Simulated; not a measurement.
# 8 CF4 in a periodic box: molecular dynamics, part 2 of 3

Aim: see how the packed molecules move, order and perhaps react. The start is relaxed first. Runs: 180 steps of 1 fs under a Langevin thermostat at 500 K; 270 steps of 1 fs at constant energy, with velocities drawn for 500 K. The molecules were packed at random to 1.606 g/cm³.

DFT PBE+D3(BJ), plane waves, PAW, scalar-relativistic, no spin polarisation.

## (4) Run 1

180 steps of 1 fs under a Langevin thermostat at 500 K, from the relaxed start.

Contents of input.yaml:

```yaml
accuracy: low
crystal:
  lattice:
    - [8.995883, 0.0, 0.0]
    - [0.0, 8.995883, 0.0]
    - [0.0, 0.0, 8.995883]
  atoms:
    - { symbol: C, position: [0.13495318, 0.23656595, 0.88370544] }
    - { symbol: F, position: [0.20001933, 0.35658893, 0.82502884] }
    - { symbol: F, position: [0.22880158, 0.16949908, 0.97759829] }
    - { symbol: F, position: [0.01257784, 0.27819528, 0.95752077] }
    - { symbol: F, position: [0.09814066, 0.14192222, 0.77505705] }
    - { symbol: C, position: [0.5531469, 0.73560311, 0.71425195] }
    - { symbol: F, position: [0.56574843, 0.85746286, 0.62967468] }
    - { symbol: F, position: [0.6214821, 0.75824181, 0.84443436] }
    - { symbol: F, position: [0.40967869, 0.70651596, 0.73841635] }
    - { symbol: F, position: [0.61630711, 0.62005312, 0.6446714] }
    - { symbol: C, position: [0.77114882, 0.89659174, 0.1704693] }
    - { symbol: F, position: [0.72955966, 0.9935746, 0.27488788] }
    - { symbol: F, position: [0.89384723, 0.82496367, 0.21452742] }
    - { symbol: F, position: [0.66209262, 0.79809029, 0.14814499] }
    - { symbol: F, position: [0.79992506, 0.96962348, 0.04389075] }
    - { symbol: C, position: [0.99527352, 0.71684913, 0.59591536] }
    - { symbol: F, position: [0.89312036, 0.82429797, 0.58298535] }
    - { symbol: F, position: [1.11311609, 0.76969122, 0.6699896] }
    - { symbol: F, position: [0.93771462, 0.60153431, 0.67066033] }
    - { symbol: F, position: [1.03707459, 0.67232931, 0.46063763] }
    - { symbol: C, position: [0.31724954, 0.93113194, 0.33744083] }
    - { symbol: F, position: [0.39540655, 0.98529101, 0.22282696] }
    - { symbol: F, position: [0.36258534, 0.79201397, 0.36718489] }
    - { symbol: F, position: [0.33803476, 1.0173616, 0.45679205] }
    - { symbol: F, position: [0.17272057, 0.92928121, 0.30299012] }
    - { symbol: C, position: [0.53199714, 0.405934, 0.34646485] }
    - { symbol: F, position: [0.42059286, 0.45061694, 0.43404298] }
    - { symbol: F, position: [0.47686998, 0.35900327, 0.21673631] }
    - { symbol: F, position: [0.62496101, 0.5192516, 0.32247121] }
    - { symbol: F, position: [0.60531916, 0.29472783, 0.41232702] }
    - { symbol: C, position: [0.62625131, 0.26351217, 0.85919446] }
    - { symbol: F, position: [0.69325882, 0.36875661, 0.94007978] }
    - { symbol: F, position: [0.55660798, 0.16822143, 0.94939013] }
    - { symbol: F, position: [0.52703525, 0.32676473, 0.7684211] }
    - { symbol: F, position: [0.72759875, 0.19057158, 0.77854559] }
    - { symbol: C, position: [0.04093327, 0.29493352, 0.37626839] }
    - { symbol: F, position: [-0.04826765, 0.39261091, 0.30828171] }
    - { symbol: F, position: [0.15518357, 0.26224147, 0.2865258] }
    - { symbol: F, position: [0.09288825, 0.35325821, 0.50254236] }
    - { symbol: F, position: [-0.03541066, 0.17138078, 0.40715945] }
basis:
  ecutwfc: 420.0
kpoints:
  mp_grid: { grid: [1, 1, 1] }
hamiltonian:
  xc: pbe
  dispersion: d3bj
scf:
  occupations: { method: fermi_dirac, width: 0.05 }
  lower_state_search: "off"
md:
  timestep: 1
  n_steps: 180
  ensemble: nvt_langevin
  temperature: 500.0
  initial_velocities: maxwell_boltzmann
  seed: 526251
  friction: 0.02
```

The run is started by

```console
$ dft run input.yaml --threads 2 --pin off --max-ram 5120MiB --backend cpu --events-out ev --progress --plain --runs-dir out
```

The log of the run, shortened:

```text
Warning: md: disabling space-group detection — thermal motion breaks the input geometry's symmetry, so no spatial operation reduces the k-mesh or symmetrises the density; time reversal is kept, so that k and −k are solved as one point where they differ and the mesh holds both, and exact [...]
Warning: RAYON_NUM_THREADS=2 ignored (pool sized by the plan → 2); use --threads N
[...]
Pseudopotentials: kind: paw
Pseudopotential: C, paw, valence charge 4, recommended cutoff 420 eV (normal), C.paw
Pseudopotential: F, paw, valence charge 7, recommended cutoff 420 eV (normal), F.paw
Functional definition: PBE
[...]
Symmetry: 1 space group operations
k-points: 1
[...]
SCF iter   1: F=—  HF=-27862.675318 eV  |F-HF|=—  |Δ(HF+E_count)|=         —  Δρ=2.86e-3  dr2=3.70e-2  ethr=1.77e-3  ⟨swp⟩=6.0  Hψ=620  notcnv=0  defer=32
[...]
md step     0: t =     0.00 fs  T =   487.5 K  F+E_penalty+E_count = -27862.67832833 eV  E_kin = 2.520570 eV  (7 SCF iters)
[...]
md step     1: t =     1.00 fs  T =   483.4 K  F+E_penalty+E_count = -27862.64518107 eV  E_kin = 2.499360 eV  (7 SCF iters)
[...]
md step     2: t =     2.00 fs  T =   483.7 K  F+E_penalty+E_count = -27862.54764227 eV  E_kin = 2.501150 eV  (7 SCF iters)
[... from here on, the SCF cycles and remarks between the steps are left out ...]
```

## (5) The output, continued: dynamics from the start

The log, continued, shortened:

```text
md step     3: t =     3.00 fs  T =   430.4 K  F+E_penalty+E_count = -27862.40646989 eV  E_kin = 2.225496 eV  (7 SCF iters)
[...]
md step    19: t =    19.00 fs  T =   361.0 K  F+E_penalty+E_count = -27861.64757207 eV  E_kin = 1.866639 eV  (5 SCF iters)
[...]
md step    35: t =    35.00 fs  T =   466.7 K  F+E_penalty+E_count = -27861.53917918 eV  E_kin = 2.413116 eV  (5 SCF iters)
[...]
  atom   3  F      0.80008503     0.20233003     0.94033791
  atom   4  F     -0.45541176    -0.05956960    -0.56334912
  atom   5  F     -0.66153386    -0.02500556     0.75821613
  atom   6  C     -0.88403704     1.32212751    -0.86551462
  atom   7  F     -0.26817286    -0.41877131     0.71926213
  atom   8  F      1.34978328    -0.17324461     0.86302226
[...]
--- MD trajectory: 180 steps, t = 0.0 → 180.0 fs ---
  final state: T = 494.0 K   F+E_penalty+E_count = -27860.88217180 eV   E_kin = 2.554296 eV
```

Run time: 18 min. Hardware: 2 threads of Arm Neoverse N1, shared host; peak memory 0.72 GiB.

## (6) Frames and traces

One step in 13; energies are changes from step 0; msd is the mean square displacement from the start, the centre of mass held:

```csv
time (fs),T (K),potential energy change (meV/atom),msd F (Å²),msd C (Å²)
0.0,488,0.0,0.000,0.000
13.0,393,22.5,0.008,0.005
26.0,433,25.6,0.024,0.012
39.0,435,35.7,0.050,0.025
52.0,519,28.7,0.079,0.033
65.0,419,36.1,0.115,0.050
78.0,460,39.3,0.153,0.071
91.0,504,38.3,0.194,0.082
104.0,446,43.8,0.236,0.085
117.0,456,42.5,0.275,0.107
130.0,547,40.2,0.308,0.111
143.0,597,44.8,0.332,0.133
156.0,518,48.9,0.363,0.150
169.0,527,39.0,0.388,0.155
180.0,494,44.9,0.402,0.177
```

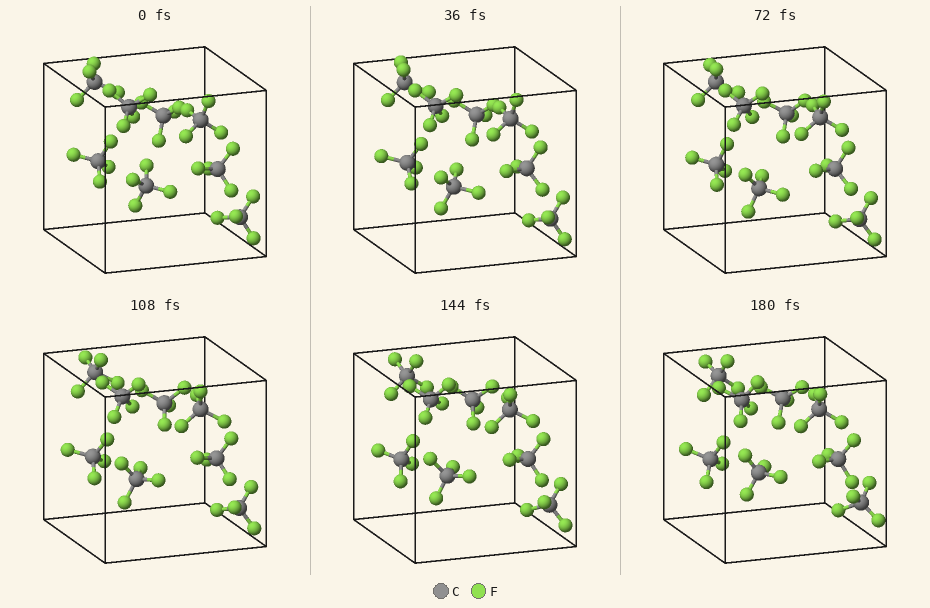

Six frames of the run, seen slightly off an axis. Each atom of the cell is drawn once. Atoms are followed across the cell's faces. Sticks are the contacts of the first frame, kept unless stretched by 40 %.

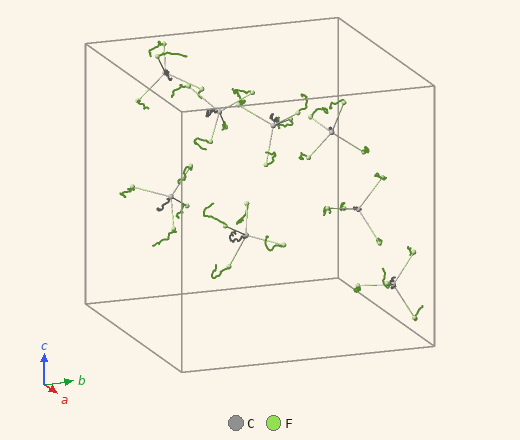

The track of every atom over the whole run, drawn from its starting place (pale balls).

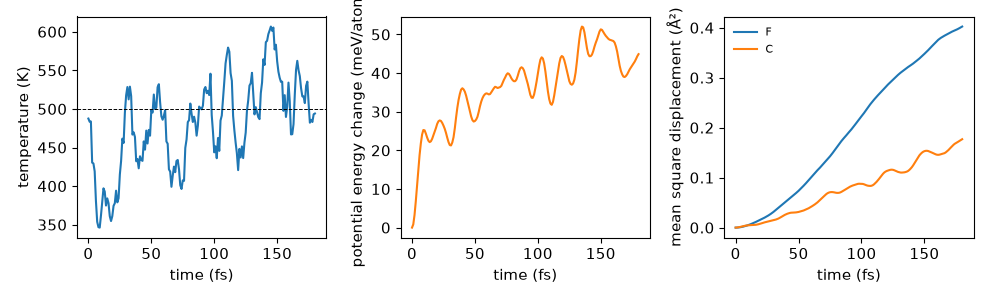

Traces against time; each panel has its own scale. The dashed line is the set temperature.

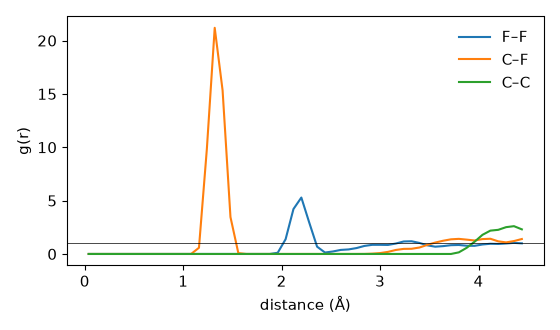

Pair distribution functions over the second half of the run, in bins of 0.08 Å, lightly smoothed, out to 4.5 Å.

First peaks of g(r) (not always the tallest), and, where a minimum follows, the mean number of second-named atoms round a first-named one up to the next minimum:

```csv
pair,peak (Å),height,minimum (Å),neighbours
F–F,2.20,5.3,2.44,3.0
C–F,1.32,21.2,1.64,4.0
```

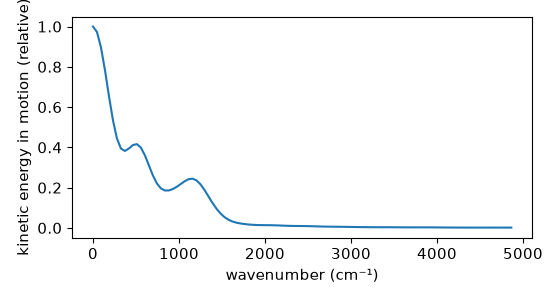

Power spectrum of the mass-weighted velocities; a run of 180 fs resolves no finer than about 370 cm⁻¹.

## (7) Frames from the trajectory

Positions (Å) and forces (eV/Å):

```xyz
40
Lattice="8.996 0.000 0.000 0.000 8.996 0.000 0.000 0.000 8.996" Properties=species:S:1:pos:R:3:forces:R:3 pbc="T T T" time_fs=90.0 T=499 dE=1.5792
C     1.527    2.068    7.978   -0.389    0.692    2.768
F     1.738    3.268    7.453    0.317   -0.051   -0.953
F     2.438    1.860    8.947   -0.056    0.085   -0.285
F     0.324    2.125    8.590   -0.307   -0.250   -0.392
F     1.563    1.063    7.158    0.034   -0.415   -1.370
C     4.827    6.634    6.490   -0.913    1.105    0.050
F     5.245    7.744    5.870    0.394   -0.061   -0.477
F     5.517    6.463    7.584    1.078   -0.477    0.835
F     3.564    6.855    6.841   -0.976   -0.167    0.052
F     4.892    5.578    5.708    0.282   -0.430   -0.526
C     6.803    8.056    1.403   -0.817    1.187    0.459
F     6.347    8.915    2.343    0.158   -0.595    0.523
F     7.940    7.506    1.744    0.546   -0.649    0.608
F     5.866    7.123    1.198    0.300    0.084   -0.182
F     7.026    8.820    0.348   -0.058   -0.207   -1.250
C     8.779    6.636    5.516    1.365   -1.158   -2.346
F     7.800    7.314    4.931   -0.770   -0.221    0.629
F     9.463    7.413    6.301    0.256    0.625    1.151
F     8.419    5.499    6.128   -0.657    0.699    0.160
F     9.605    6.251    4.482   -0.135   -0.042    0.446
C     2.854    8.247    3.095   -2.089    2.346   -2.719
F     3.514    8.839    2.020   -0.405   -0.825    1.361
F     3.218    7.037    3.268    0.753   -1.690    0.169
F     3.009    8.971    4.171    0.305    0.381    0.648
F     1.498    8.289    2.735    1.407   -0.232    0.482
C     4.641    3.218    2.907    0.130   -0.202    0.128
F     3.474    3.812    3.159    0.155    0.248    0.255
F     4.581    2.647    1.720   -0.280   -0.808    0.140
F     5.634    4.110    2.813   -0.025    0.190    0.856
F     4.881    2.315    3.917    0.030    0.801   -1.080
C     5.645    2.000    7.664   -0.437    0.754    5.138
F     6.430    2.649    8.668   -0.293    0.217   -2.235
F     4.773    1.354    8.532    0.689   -0.743   -2.045
F     4.908    2.852    6.971    0.890   -0.200   -0.501
F     6.438    1.217    6.999   -0.404   -0.086   -0.795
C     0.210    2.488    3.101    1.686   -0.557    0.492
F    -0.514    3.402    2.534   -1.294    0.489   -0.343
F     1.244    2.234    2.215   -1.166   -0.512    1.430
F     0.731    2.989    4.248   -0.020   -0.304   -0.396
F    -0.499    1.375    3.449    0.717    0.976   -0.884
40
Lattice="8.996 0.000 0.000 0.000 8.996 0.000 0.000 0.000 8.996" Properties=species:S:1:pos:R:3:forces:R:3 pbc="T T T" time_fs=180.0 T=494 dE=1.7962
C     1.772    2.145    7.883    0.961   -0.898   -1.534
F     1.783    3.215    7.099   -0.664    0.812    0.017
F     2.602    2.317    8.874    0.800    0.202    0.940
F     0.578    1.861    8.366   -0.455   -0.060   -0.563
F     2.252    1.138    7.075   -0.661   -0.025    0.758
C     4.848    6.583    6.446   -0.884    1.322   -0.866
F     5.272    7.675    5.735   -0.268   -0.419    0.719
F     5.603    6.352    7.474    1.350   -0.173    0.863
F     3.618    6.812    6.908   -0.496    0.193   -0.207
F     4.836    5.564    5.618    0.033   -0.847   -0.428
C     6.958    8.117    1.782    0.491   -3.718    0.778
F     6.269    8.846    2.600   -0.511    0.513    0.839
F     7.909    7.316    2.441   -0.872    1.395   -0.358
F     6.122    7.164    1.242    0.377    1.165   -0.353
F     7.575    8.849    0.910    0.236    0.396   -1.070
C     8.759    6.485    5.713    2.181   -1.765   -2.446
F     7.750    7.121    5.278   -1.775    1.746   -1.932
F     9.485    7.292    6.418    1.139    0.349    1.211
F     8.299    5.434    6.298   -0.106   -1.795    2.066
F     9.602    5.929    4.663   -1.173    1.394    1.134
C     2.753    8.445    2.999   -0.754    1.689   -1.532
F     3.205    9.045    1.817    0.019   -0.718    1.517
F     3.140    7.227    3.098    1.413   -1.723    0.048
F     3.174    9.156    4.060   -0.446   -0.146   -0.597
F     1.421    8.401    2.880   -0.118    0.576    0.609
C     4.453    3.367    3.220    1.651    1.065   -1.718
F     3.385    4.078    3.194   -2.085    2.046    0.704
F     4.446    2.695    2.099    0.508   -1.557   -1.530
F     5.567    4.154    3.203   -0.220    0.061    0.335
F     4.478    2.595    4.234    0.210   -1.494    2.135
C     5.853    1.880    7.676    0.344    0.299    1.152
F     6.454    2.538    8.730   -0.487   -0.116   -1.247
F     5.192    0.852    8.259    0.025    0.531   -0.921
F     5.095    2.680    6.939   -1.259    0.529    1.014
F     6.742    1.478    6.804    1.443   -1.244    0.034
C     0.019    2.352    2.885    0.480   -2.222    0.299
F    -0.718    3.289    2.355   -0.383    0.252    0.054
F     0.833    1.823    1.915   -0.426    0.900    1.222
F     0.720    2.815    3.936   -0.204   -0.150   -0.796
F    -0.744    1.277    3.344    0.588    1.637   -0.352
```

On run 1: Against a set 500 K the second half averages 515 K with a spread of 44 K (in equilibrium 40 atoms would scatter by about 65 K, over a far longer run). Over the second half F atoms stand 0.6 Å (root mean square) from where they began, and the farthest move is 1.4 Å.

(Continued in part 3 of 3.)
